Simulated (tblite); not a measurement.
Geometry relaxation of C₃H₉BrSSi₂ (part 1 of 2)

System: C₃H₉BrSSi₂.
Method: GFN2-xTB geometry optimisation, gas phase (tblite 0.8.0).

It belongs to a series of runs on one base structure; here: H on C replaced by C(S)CH3.

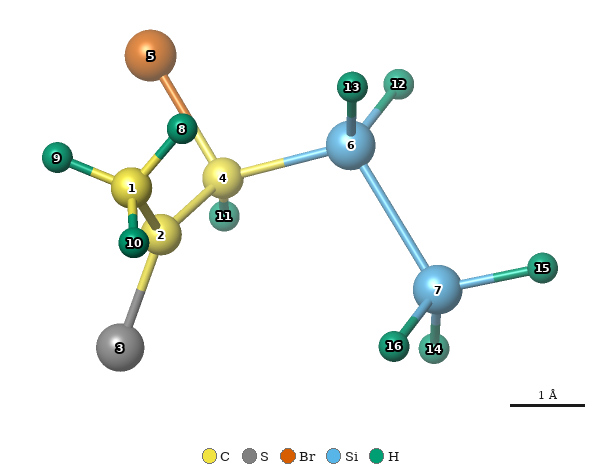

**Figure 1.** The input geometry (ball-and-stick view, seen at a tilt; atoms are numbered from 1 in the order of the input). Bond lengths as drawn: Br–C 1.98 Å, C–C 1.52 to 1.53 Å, C–H 1.09 to 1.10 Å, C–S 1.67 Å, C–Si 1.85 Å, H–Si 1.48 to 1.50 Å and Si–Si 2.31 Å.

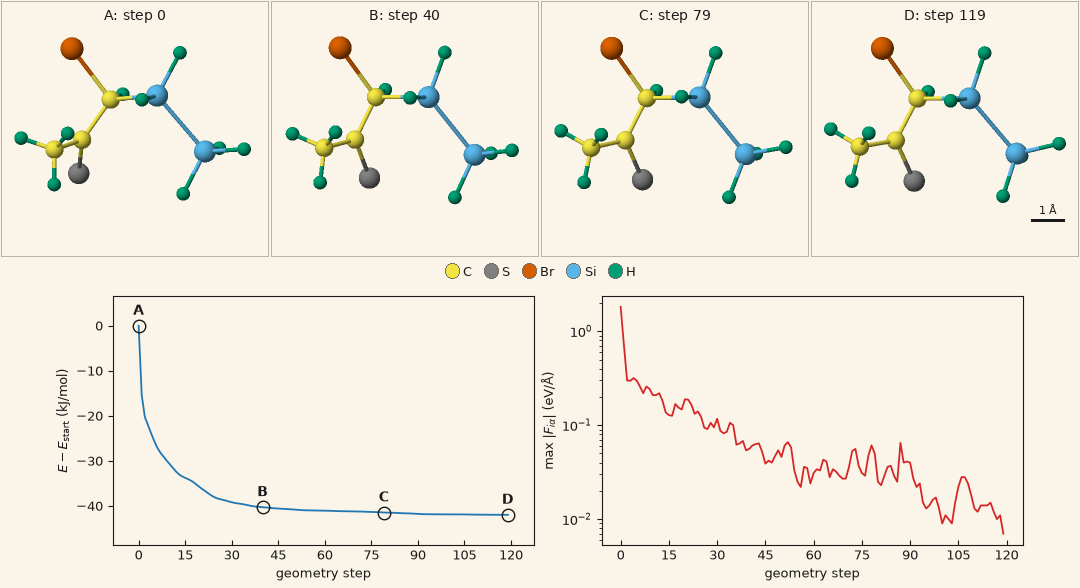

**Figure 2.** Frames of the relaxation (ball-and-stick view, seen at a tilt) above the curves, on which the letters mark them (steps are counted from 0).

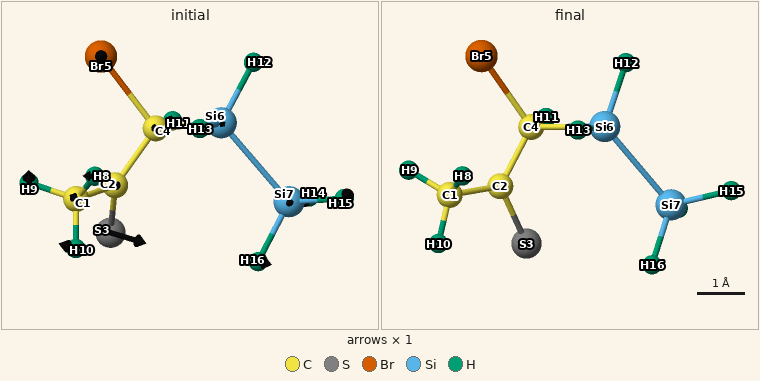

**Figure 3.** Before (left) and after (right) the relaxation, at one scale (ball-and-stick view, seen at a tilt). The black arrows give the displacements, at true length. S3 moves most after the best rigid fit: 0.98 Å. By element the largest moves are S 0.98 Å, H 0.49 Å, Br 0.35 Å, C 0.21 Å, Si 0.14 Å. Among the contacts that change: C4–Si6 1.852 → 1.962 Å, C2–C4 1.515 → 1.455 Å, C1–C2 1.529 → 1.485 Å, C2–S3 1.673 → 1.639 Å. Among the angles that change: C4–Si6–H12 111.4° → 101.5°, C4–Si6–H13 111.0° → 102.2°, C2–C4–Si6 118.3° → 109.7°. After 119 geometry steps the energy has fallen by 42.0 kJ/mol. Largest force component: 1.8 eV/Å at the start, 0.007 eV/Å at the end. (Atoms are counted from 1 in the order of the input.)

The input that produced these results follows, with the program's output.

## Input file
```
{"job": {"kind": "relax", "xc": "GFN2-xTB", "basis": "xTB"}, "charge": 0, "multiplicity": 1}
C      2.287000     0.387700    -0.144800
C      1.214600    -0.104300    -1.116900
S      1.241000     0.451900    -2.694200
C      0.176000    -1.116000    -0.677200
Br     1.165400    -2.708600    -0.040700
Si    -1.036700    -0.617300     0.630700
Si    -2.313000     1.112300    -0.207200
H      1.969600     0.265800     0.898200
H      3.209800    -0.175100    -0.296800
H      2.477300     1.453500    -0.297500
H     -0.373400    -1.506300    -1.540200
H     -1.922700    -1.755800     1.013000
H     -0.330300    -0.162500     1.875100
H     -2.987500     0.675500    -1.455800
H     -3.343900     1.534400     0.789900
H     -1.440900     2.273900    -0.489100
```

The first line tells a small driver script what to run in tblite; the rest is the geometry in Å.

Launch command:
```bash
OMP_NUM_THREADS=1 python <driver script> task.json out
```

## Log
```
step      E/eV     max force
  0    -592.00612    2.296
  1    -592.16602    0.834
  2    -592.21586    0.350
  3    -592.23430    0.358
  4    -592.25308    0.415
  5    -592.27054    0.379
  6    -592.28657    0.326
  7    -592.29787    0.262
  8    -592.30696    0.326
  9    -592.31602    0.278
 10    -592.32438    0.230
 11    -592.33276    0.242
 12    -592.34110    0.239
 13    -592.34787    0.197
 14    -592.35265    0.154
 15    -592.35611    0.148
 16    -592.35916    0.180
 17    -592.36295    0.224
 18    -592.36791    0.204
 19    -592.37359    0.178
 20    -592.37920    0.194
 21    -592.38433    0.192
 22    -592.38939    0.201
 23    -592.39451    0.160
 24    -592.39903    0.148
 25    -592.40240    0.130
 26    -592.40466    0.129
 27    -592.40638    0.128
 28    -592.40820    0.107
 29    -592.41027    0.135
 30    -592.41223    0.144
 31    -592.41371    0.104
 32    -592.41486    0.096
 33    -592.41593    0.101
 34    -592.41713    0.126
 35    -592.41866    0.124
 36    -592.42023    0.083
 37    -592.42137    0.065
 38    -592.42238    0.073
 39    -592.42304    0.059
 40    -592.42358    0.056
 41    -592.42416    0.073
 42    -592.42485    0.073
 43    -592.42558    0.076
 44    -592.42618    0.054
 45    -592.42665    0.050
 46    -592.42707    0.056
 47    -592.42752    0.050
 48    -592.42796    0.054
 49    -592.42840    0.058
 50    -592.42888    0.061
 51    -592.42944    0.065
 52    -592.43001    0.072
 53    -592.43045    0.060
 54    -592.43072    0.034
 55    -592.43089    0.027
 56    -592.43104    0.030
 57    -592.43117    0.039
 58    -592.43131    0.038
 59    -592.43144    0.028
 60    -592.43157    0.035
 61    -592.43173    0.044
 62    -592.43195    0.043
 63    -592.43222    0.059
 64    -592.43250    0.054
 65    -592.43269    0.030
 66    -592.43281    0.038
 67    -592.43292    0.035
 68    -592.43306    0.036
 69    -592.43320    0.033
 70    -592.43333    0.031
 71    -592.43347    0.037
 72    -592.43369    0.057
 73    -592.43398    0.062
 74    -592.43427    0.047
 75    -592.43450    0.032
 76    -592.43469    0.036
 77    -592.43495    0.055
 78    -592.43534    0.069
 79    -592.43577    0.054
 80    -592.43605    0.032
 81    -592.43623    0.031
 82    -592.43640    0.032
 83    -592.43665    0.042
 84    -592.43700    0.040
 85    -592.43737    0.037
 86    -592.43764    0.031
 87    -592.43778    0.068
 88    -592.43813    0.049
 89    -592.43848    0.045
 90    -592.43893    0.045
 91    -592.43932    0.038
 92    -592.43960    0.031
 93    -592.43972    0.025
 94    -592.43977    0.015
 95    -592.43981    0.014
 96    -592.43987    0.017
 97    -592.43993    0.020
 98    -592.43998    0.019
 99    -592.44002    0.015
100    -592.44006    0.013
101    -592.44009    0.013
102    -592.44012    0.013
103    -592.44014    0.011
104    -592.44016    0.016
105    -592.44021    0.025
106    -592.44030    0.034
107    -592.44043    0.038
108    -592.44058    0.030
109    -592.44068    0.022
110    -592.44073    0.014
111    -592.44077    0.017
112    -592.44084    0.023
113    -592.44091    0.021
114    -592.44097    0.018
115    -592.44101    0.016
116    -592.44104    0.013
117    -592.44107    0.012
118    -592.44109    0.014
119    -592.44111    0.009
```

## Trajectory as extended XYZ (Å, eV, eV/Å), 14 of the 120 frames kept, from step=0 to step=119
```
16
Properties=species:S:1:pos:R:3:forces:R:3 step=0 energy=-592.00612
C     2.2870    0.3877   -0.1448   -1.0790  -0.2380  -0.1020
C     1.2146   -0.1043   -1.1169    0.1550   0.2830  -0.5780
S     1.2410    0.4519   -2.6942   -0.2410  -0.5450   1.5180
C     0.1760   -1.1160   -0.6772    1.8170   0.0780  -1.3360
Br    1.1654   -2.7086   -0.0407    0.1060  -0.1480   0.2020
Si   -1.0367   -0.6173    0.6307   -1.3330   0.7590   1.7080
Si   -2.3130    1.1123   -0.2072   -0.2760   0.2620  -0.0720
H     1.9696    0.2658    0.8982    0.0430  -0.1740  -0.2420
H     3.2098   -0.1751   -0.2968   -0.1020   0.0830  -0.0530
H     2.4773    1.4535   -0.2975    0.0500  -0.2640  -0.2290
H    -0.3734   -1.5063   -1.5402    0.1420   0.2440  -0.0510
H    -1.9227   -1.7558    1.0130    0.5420   0.1400  -0.1640
H    -0.3303   -0.1625    1.8751   -0.0590  -0.3940  -0.4610
H    -2.9875    0.6755   -1.4558    0.1090   0.2390   0.2990
H    -3.3439    1.5344    0.7899    0.3900  -0.1620  -0.4270
H    -1.4409    2.2739   -0.4891   -0.2650  -0.1620  -0.0100
16
Properties=species:S:1:pos:R:3:forces:R:3 step=9 energy=-592.31602
C     2.2397    0.3671   -0.1397    0.0410  -0.0050  -0.0090
C     1.2105   -0.1142   -1.0959    0.0820   0.0450   0.0150
S     1.1515    0.4661   -2.6223   -0.1350   0.0960   0.0030
C     0.2374   -1.1215   -0.6709    0.1390  -0.0380  -0.1840
Br    1.1687   -2.7175    0.0423   -0.0490   0.0490   0.0820
Si   -1.0527   -0.5603    0.6616   -0.1070   0.0950   0.0550
Si   -2.3246    1.1517   -0.2318   -0.0150   0.0480  -0.0210
H     1.9273    0.2122    0.8944    0.1050   0.0910  -0.0970
H     3.1681   -0.1878   -0.3076   -0.0610   0.0020   0.0660
H     2.4548    1.4166   -0.3459    0.0080  -0.0750   0.1610
H    -0.2958   -1.4566   -1.5572   -0.1340  -0.2430  -0.0040
H    -1.7874   -1.7851    0.9842    0.0320  -0.0770  -0.0290
H    -0.2764   -0.2494    1.8680    0.0650  -0.0190  -0.0100
H    -3.0088    0.7288   -1.4606    0.0490   0.0690   0.0740
H    -3.3423    1.5448    0.7502    0.0730  -0.0080  -0.0830
H    -1.4774    2.3141   -0.5220   -0.0930  -0.0290  -0.0190
16
Properties=species:S:1:pos:R:3:forces:R:3 step=18 energy=-592.36791
C     2.2317    0.3507   -0.1457    0.1110  -0.0010   0.0280
C     1.1912   -0.1154   -1.1068    0.0330   0.1430   0.1420
S     1.0129    0.5871   -2.5742   -0.0750   0.0000   0.0790
C     0.2548   -1.1533   -0.6892    0.1540  -0.0600  -0.0700
Br    1.1557   -2.6895    0.1623    0.0520   0.0390   0.0170
Si   -1.0370   -0.5539    0.6371   -0.0820   0.0540  -0.0530
Si   -2.3085    1.1698   -0.2430   -0.0630   0.0970  -0.0710
H     1.9291    0.2011    0.8920   -0.0120   0.0100  -0.1030
H     3.1546   -0.2149   -0.2957   -0.0400  -0.0830  -0.0410
H     2.4810    1.3990   -0.3149   -0.1040  -0.0740  -0.0270
H    -0.2819   -1.5644   -1.5416    0.0140  -0.0240  -0.0460
H    -1.7113   -1.8158    0.9415   -0.1320  -0.0540   0.0130
H    -0.2216   -0.2913    1.8262    0.0360   0.0710   0.0570
H    -3.0075    0.7738   -1.4694    0.0390  -0.0330   0.0270
H    -3.3335    1.5635    0.7277    0.0530  -0.0350   0.0140
H    -1.5175    2.3624   -0.5595    0.0170  -0.0520   0.0350
16
Properties=species:S:1:pos:R:3:forces:R:3 step=27 energy=-592.40638
C     2.2446    0.3250   -0.1574    0.0190   0.0150   0.0190
C     1.1604   -0.0974   -1.0811   -0.0530   0.0810   0.0830
S     0.8251    0.7365   -2.4495   -0.0500  -0.0350   0.0030
C     0.2908   -1.1939   -0.6855    0.0420  -0.0320  -0.0160
Br    1.2230   -2.6391    0.2701    0.0010  -0.0060  -0.0370
Si   -1.0566   -0.5618    0.5887    0.0070   0.0160  -0.0690
Si   -2.2992    1.1889   -0.2715   -0.0100   0.0190  -0.0400
H     1.9442    0.1837    0.8805    0.0540  -0.0030   0.0040
H     3.1307   -0.2909   -0.3287    0.0020   0.0400  -0.0050
H     2.5012    1.3682   -0.3276    0.0740  -0.0410  -0.0330
H    -0.1938   -1.6544   -1.5428   -0.0340  -0.0140   0.0070
H    -1.7688   -1.8032    0.9026   -0.0040  -0.0290   0.0200
H    -0.2231   -0.2538    1.7561   -0.0310  -0.0030   0.0910
H    -2.9902    0.7654   -1.4913   -0.0140   0.0540   0.0220
H    -3.2924    1.5523    0.7446    0.0150  -0.0150  -0.0550
H    -1.5037    2.3834   -0.5604   -0.0190  -0.0480   0.0070
16
Properties=species:S:1:pos:R:3:forces:R:3 step=37 energy=-592.42137
C     2.2696    0.3281   -0.1651   -0.0030  -0.0400  -0.0420
C     1.1426   -0.0769   -1.0440   -0.0640   0.0090  -0.0030
S     0.7134    0.7835   -2.3704    0.0220   0.0290   0.0030
C     0.3097   -1.2071   -0.6629   -0.0290   0.0030   0.0480
Br    1.2652   -2.6460    0.2757   -0.0270   0.0450  -0.0070
Si   -1.0727   -0.5737    0.5804    0.0120  -0.0030  -0.0580
Si   -2.2953    1.1830   -0.3051   -0.0410   0.0290  -0.0100
H     2.0064    0.2005    0.8851    0.0340   0.0200  -0.0130
H     3.1228   -0.3212   -0.3692    0.0590  -0.0090   0.0240
H     2.5658    1.3564   -0.3586   -0.0160  -0.0220  -0.0150
H    -0.1715   -1.6716   -1.5220    0.0160   0.0360   0.0320
H    -1.7824   -1.8150    0.8970   -0.0170  -0.0520  -0.0060
H    -0.2871   -0.2563    1.7792    0.0190   0.0010   0.0450
H    -3.0184    0.8113   -1.5228    0.0430   0.0040   0.0190
H    -3.2864    1.5375    0.7162    0.0100  -0.0010  -0.0230
H    -1.4892    2.3764   -0.5668   -0.0210  -0.0470   0.0060
```

Time and hardware: the GFN2-xTB geometry optimisation behind this (16 atoms in its input) took 1.9 s of wall time on one thread of Arm Neoverse N1, with a peak memory of 0.18 GiB. The host was shared with other jobs, which can slow a run.
